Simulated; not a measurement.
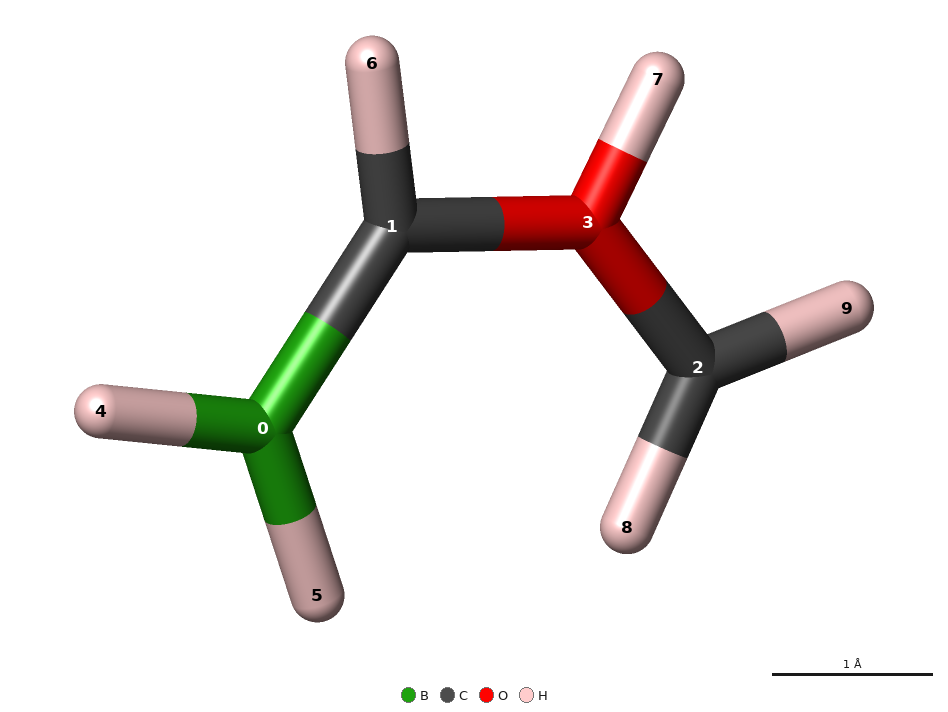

The picture shows the input geometry. Atoms are numbered from 0, in the order of the input.

Input file:

```yaml
crystal:
  periodic: [false, false, false]
  atoms:
    - {symbol: B, position_ang: [-0.516415, 1.385481, -0.845881]}
    - {symbol: C, position_ang: [-0.562326, -0.122794, -0.819426]}
    - {symbol: C, position_ang: [0.855361, -0.557729, 1.290606]}
    - {symbol: O, position_ang: [0.118653, -0.877436, 0.205421]}
    - {symbol: H, position_ang: [-1.129127, 1.907961, -1.746326]}
    - {symbol: H, position_ang: [0.098273, 2.030180, -0.023758]}
    - {symbol: H, position_ang: [-1.034098, -0.873564, -1.469024]}
    - {symbol: H, position_ang: [0.016665, -1.861785, 0.079283]}
    - {symbol: H, position_ang: [0.989176, 0.516858, 1.470489]}
    - {symbol: H, position_ang: [1.240498, -1.414807, 1.857104]}
basis:
  gaussian: {orbitals: def2-TZVP}
total_charge: 1
hamiltonian: {xc: pbe0, dispersion: d4}
relax: {f_tol: 0.005, max_steps: 200}
```

It was started with:

```sh
dft run in.yaml --threads 2 --pin off --events-out ev --progress --plain --max-ram 4352MiB
```

Result (its end):

```
mean field -4877.88272526 eV, -179.2588838056 hartree, gradient 1.8e-5 eV, S^2 0.000000; 1 other end points of the search recorded, 0 dependent functions left out
the calculation of the forces begins
reference -4877.88275575 eV, -179.2588849263 hartree; 15, 15 occupied and 145, 145 virtual orbitals, 944 factors
Total energy: -4877.98420372 eV, -179.2626130702 hartree
Atom 0 at    -0.508290     1.365494    -0.832254 Å, force    -0.000565     0.001531     0.000283 eV/Å
Atom 1 at    -0.555357    -0.128581    -0.810480 Å, force     0.000265    -0.001764     0.000965 eV/Å
Atom 2 at     0.840990    -0.544787     1.263553 Å, force     0.001397     0.000902     0.001605 eV/Å
Atom 3 at     0.117475    -0.866859     0.202531 Å, force    -0.001179     0.000854    -0.001336 eV/Å
Atom 4 at    -1.104759     1.889866    -1.713072 Å, force     0.000244    -0.000170    -0.000431 eV/Å
Atom 5 at     0.096614     1.985469    -0.014245 Å, force    -0.000423    -0.000685    -0.000033 eV/Å
Atom 6 at    -1.021523    -0.864133    -1.451462 Å, force     0.000490     0.000782    -0.000468 eV/Å
Atom 7 at     0.015692    -1.836592     0.080011 Å, force    -0.000175    -0.000907     0.000403 eV/Å
Atom 8 at     0.973841     0.510897     1.440756 Å, force     0.000441    -0.000718    -0.000448 eV/Å
Atom 9 at     1.221978    -1.378409     1.833149 Å, force    -0.000495     0.000174    -0.000541 eV/Å
Dipole moment:     0.257710    -0.861726     0.417125 e Å
```

The PBE0-D4/def2-TZVP run behind this (10 atoms in its input) took 18 s of wall time on 2 threads of Arm Neoverse V2. The host was shared, so the time is rough. The program was a development build.
